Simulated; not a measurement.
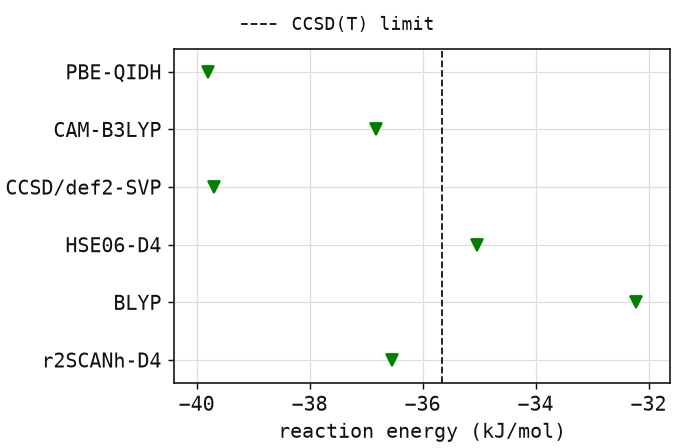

Electronic reaction energy of C₂H₇ClFHfNS (C[N](C)[Hf]([F])([SH])[Cl]) + CH₅ISSi (CS[SiH2]I) → C₂H₆ClFHfIN (C[N](C)[Hf]([F])([Cl])[I]) + CH₆S₂Si (CS[SiH2]S) (SMILES in brackets) at several levels (functionals in def2-TZVPP unless a basis is named), isolated molecules at PBE0-D4 triple-zeta geometries, minima by their frequencies, no zero-point or thermal terms. The line is frozen-core CCSD(T) at the basis limit (MP2 extrapolated from triple and quadruple zeta, plus CCSD(T) less MP2 in a smaller set). PBE-QIDH holds a correlation term that converges slowly with the basis, so part of the distance to the limit is basis error. No dispersion term is added to PBE-QIDH, CAM-B3LYP and BLYP. The distance of CCSD/def2-SVP to the limit includes basis error. Core potentials past Kr.

### Which level comes closest to the line (CCSD(T) limit), and which misses most?

Closest HSE06-D4 (−35.0 kJ/mol), against −35.7 kJ/mol; farthest PBE-QIDH (−39.8 kJ/mol).

### Give the values.

```csv
level,kJ/mol,less CCSD(T) limit
PBE-QIDH,−39.8,−4.1
CAM-B3LYP,−36.8,−1.2
CCSD/def2-SVP,−39.7,−4.0
HSE06-D4,−35.0,0.6
BLYP,−32.2,3.4
r2SCANh-D4,−36.5,−0.9
CCSD(T) limit,−35.7,0.0
```

Note: outer-core shells are correlated without core-valence functions, which makes the correlated values less sure; spin-orbit coupling is left out, and with I and Hf it can shift these values; one conformer of each flexible molecule.
